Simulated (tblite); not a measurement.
# Dissociation calculation, with input and output: C$_{2}$H$_{7}$BSi

- system: C$_{2}$H$_{7}$BSi, SMILES BC1C[SiH2]1
- method: GFN1-xTB, R-SCC (tblite 0.8.0)

The geometry comes from this level: GFN2-xTB.

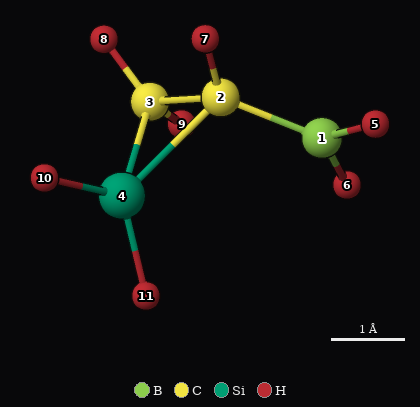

Figure 1. The structure (ball-and-stick view, seen at a tilt; atoms are numbered from 1 in the order of the input). Bond lengths as drawn: B–C 1.51 Å, B–H 1.17 Å, C–C 1.54 Å, C–H 1.08 to 1.09 Å, C–Si 1.87 to 1.93 Å and H–Si 1.45 Å.

Results in brief:

| quantity | value |
| --- | --- |
| outcome | converged |
| total energy | −11.169003 hartree |
| basis functions | 35 |
| largest force | 1.626 eV/Å |
| HOMO | −10.64 eV |
| LUMO | −6.84 eV |
| dipole moment | 2.82 D |
| hardware | 1 thread of Intel Xeon @ 2.50GHz (Skylake/Cascade Lake), 189 GiB of memory available, shared host |
| wall time | 0.57 s |
| peak memory | 0.069 GiB |

Input file (xtb_job.py):
```python
"""GFN1-xTB bond snapping energies"""
import json
import numpy as np
from tblite.interface import Calculator
from rdkit import Chem

mol = Chem.MolFromMolFile("molecule.sdf", removeHs=False, sanitize=False)
symbols = [a.GetSymbol() for a in mol.GetAtoms()]
numbers = np.array([a.GetAtomicNum() for a in mol.GetAtoms()])
positions = mol.GetConformer().GetPositions() / 0.529177210903

def run(atoms, charge, uhf):
    calc = Calculator("GFN1-xTB", numbers[atoms], positions[atoms], charge=charge, uhf=uhf)
    calc.set("verbosity", 0)
    return calc.singlepoint()

result = run(list(range(len(numbers))), 0, 0)
a, b = [0, 1, 2, 3, 4, 5, 6, 7, 9, 10], [8]  # atoms on either side of the bond
channels = [[0, 1, 0, 1], [1, 0, -1, 0]]  # charge and unpaired electrons of a, then of b
print(f"whole molecule: E = {result.get('energy'):.8f} Eh")
print("fragment a:", " ".join(symbols[i] for i in a), "  fragment b:", " ".join(symbols[i] for i in b))
de = []
for qa, na, qb, nb in channels:
    ea, eb = run(a, qa, na).get("energy"), run(b, qb, nb).get("energy")
    de.append(float(ea + eb - result.get("energy")))
    print(f"a({qa:+d}, {na}) + b({qb:+d}, {nb}): E(a) = {ea:.6f}, E(b) = {eb:.6f} Eh, snapping energy {de[-1] * 2625.4996:.3f} kJ/mol")
out = {k: np.asarray(result.get(k)).tolist() for k in ("energy", "gradient", "charges", "dipole", "orbital-energies", "orbital-occupations")}
out.update(symbols=symbols, positions=(positions * 0.529177210903).tolist(), snap=de)
json.dump(out, open("results.json", "w"))
```

File molecule.sdf:
```

     RDKit          3D

 11 11  0  0  0  0  0  0  0  0999 V2000
   -1.0471    1.2384   -0.4550 B   0  0  0  0  0  0  0  0  0  0  0  0
    0.2197    0.6354    0.1155 C   0  0  1  0  0  0  0  0  0  0  0  0
    0.2252   -0.5339    1.1152 C   0  0  0  0  0  0  0  0  0  0  0  0
    0.6394   -1.1036   -0.6147 Si  0  0  0  0  0  4  0  0  0  0  0  0
   -0.9925    2.2095   -1.1097 H   0  0  0  0  0  0  0  0  0  0  0  0
   -2.0846    0.7241   -0.2730 H   0  0  0  0  0  0  0  0  0  0  0  0
    1.1091    1.2553    0.1776 H   0  0  0  0  0  0  0  0  0  0  0  0
    0.9869   -0.4890    1.8822 H   0  0  0  0  0  0  0  0  0  0  0  0
   -0.7421   -0.7860    1.5283 H   0  0  0  0  0  0  0  0  0  0  0  0
    2.0324   -1.3240   -0.9687 H   0  0  0  0  0  0  0  0  0  0  0  0
   -0.3466   -1.8262   -1.3977 H   0  0  0  0  0  0  0  0  0  0  0  0
  2  1  1  0
  3  2  1  0
  4  3  1  0
  4  2  1  0
  5  1  1  0
  6  1  1  0
  2  7  1  1
  8  3  1  0
  9  3  1  0
 10  4  1  0
 11  4  1  0
M  END
$$$$
```

Launched with:
```bash
python xtb_job.py
```

What the program printed:
```
whole molecule: E = -11.16900265 Eh
fragment a: B C C Si H H H H H H   fragment b: H
a(+0, 1) + b(+0, 1): E(a) = -10.554103, E(b) = -0.401429 Eh, snapping energy 560.466 kJ/mol
a(+1, 0) + b(-1, 0): E(a) = -10.084175, E(b) = -0.567809 Eh, snapping energy 1357.432 kJ/mol
```

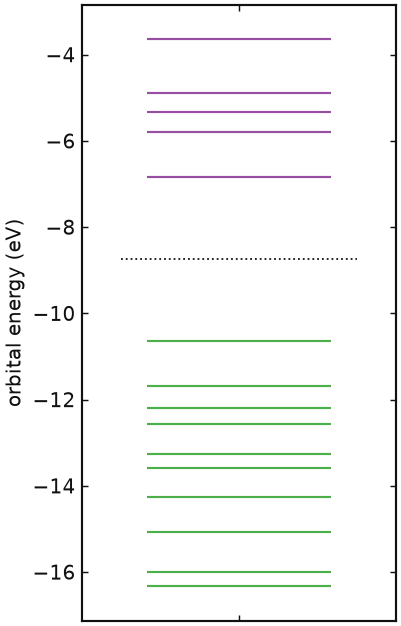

Figure 2. Orbital energies near the frontier; the dotted line parts filled from empty levels, and levels within 0.02 eV of each other stand side by side. Highest filled −10.64 eV, lowest empty −6.84 eV, 3.80 eV apart.
